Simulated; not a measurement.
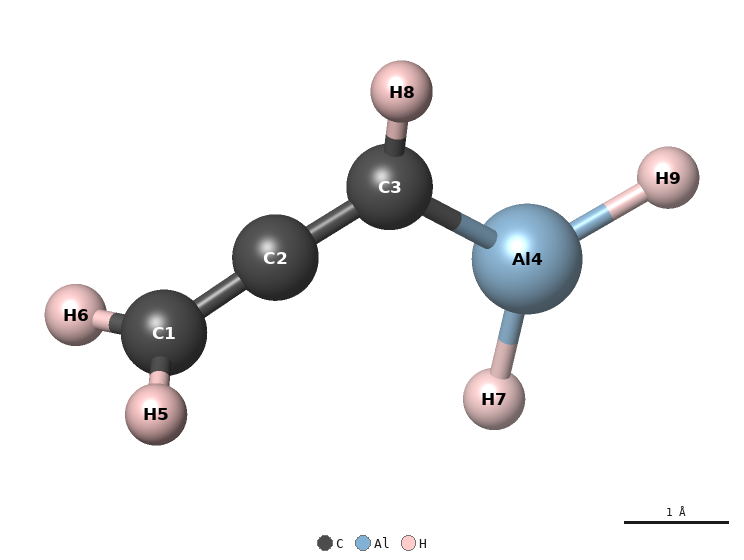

The computed structure is the end point of a PBE0-D4/def2-TZVP optimisation. No frequency run is at hand to confirm it as a minimum.

What are the angles C2–C1–H5, C1–C2–C3, C2–C3–Al4, C2–C3–H8, Al4–C3–H8, C3–Al4–H7, C3–Al4–H9?

```csv
angle,degrees
C2–C1–H5,121.0
C1–C2–C3,177.0
C2–C3–Al4,117.5
C2–C3–H8,118.3
Al4–C3–H8,124.2
C3–Al4–H7,118.2
C3–Al4–H9,119.7
```

Time and hardware: a run of the PBE0-D4/def2-TZVP calculation behind this (9 atoms in its input) took 19 s on 2 threads of Intel Xeon Platinum 8488C. The host was shared, and the program was a development build.
